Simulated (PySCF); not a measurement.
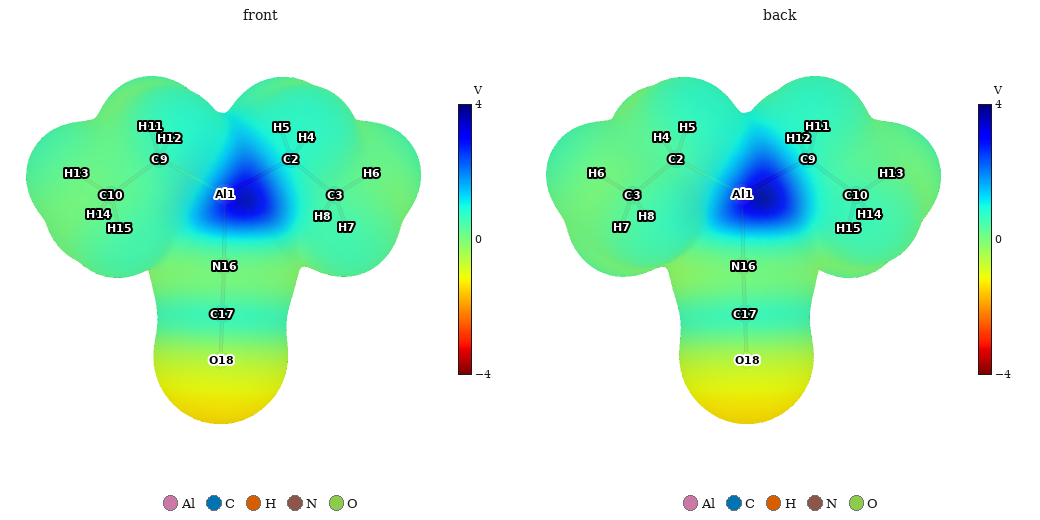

*C₅H₁₀AlNO (AlEt2(NCO)). The molecular electrostatic potential painted on the density surface at 0.002 e/bohr³, seen from the front and from behind; the colour scale runs from red (negative) to blue (positive).*

Geometry: PBE0-D3(BJ)/def2-SVP.

The calculation used CAM-B3LYP/def2-SVPD, SCF density, gas phase in PySCF.

```xyz
18

Al    0.0569    0.1421    0.0457
C     1.9643    0.2012    0.4775
C     2.6210   -1.1311    0.8410
H     2.0901    0.9295    1.3021
H     2.4879    0.6733   -0.3754
H     3.6860   -1.0145    1.1004
H     2.1263   -1.6099    1.7009
H     2.5679   -1.8530    0.0104
C    -1.0254    1.6304   -0.6207
C    -2.4501    1.2829   -1.0529
H    -0.4747    2.1213   -1.4449
H    -1.0429    2.3967    0.1791
H    -3.0245    2.1736   -1.3563
H    -2.4585    0.5868   -1.9067
H    -3.0148    0.7910   -0.2451
N    -0.8003   -1.4122    0.3147
C    -1.3937   -2.4431    0.4748
O    -1.9718   -3.4483    0.6329
```

Question: Where is the surface potential most negative and most positive?

Answer: The most negative region (about −1.4 V) lies over O18, the most positive (about +3.4 V) over Al1. O18 is a likely acceptor of a hydrogen bond.

Question: What dipole moment does the calculation give?

Answer: Its dipole moment is 3.26 D.

The TDDFT CAM-B3LYP/def2-SVPD run behind this (18 atoms in its input) took 2.2 min on one thread of Intel Xeon at 2.7 GHz, with a peak memory of 1.1 GiB. The host was shared, so the time is rough.
